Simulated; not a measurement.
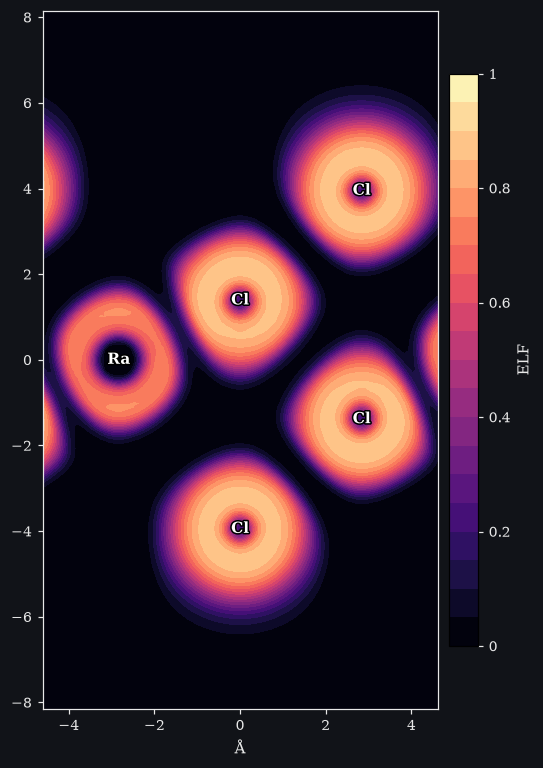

Figure. RaCl4 (slab). ELF on the (110) plane of the calculation cell, a cut from vacuum to vacuum.

Built by placing these elements on a known structure type.

These are results of DFT PBE+D3(BJ), scalar-relativistic, plane waves, PAW, not measurements.

Q: Read the bonding off the picture.

A:
- The section cuts through Cl and Ra sites.
- Ra–Cl (3.16 Å): the ELF is about 0.10 at the midpoint; no localised pair shows between them.
- The features right at Ra lie inside the PAW spheres, where the map follows smoothed inner orbitals and isn't to be read closely.

Q: Does the calculation give a band gap?

A: It is metallic or semimetallic at this level of theory: no gap opens.

The PBE+D3(BJ) single point behind this (5 atoms in its input) took 19 s on 2 threads of Arm Neoverse V1, with a peak memory of 1.5 GiB. The host was shared with other jobs. The program was a development build.
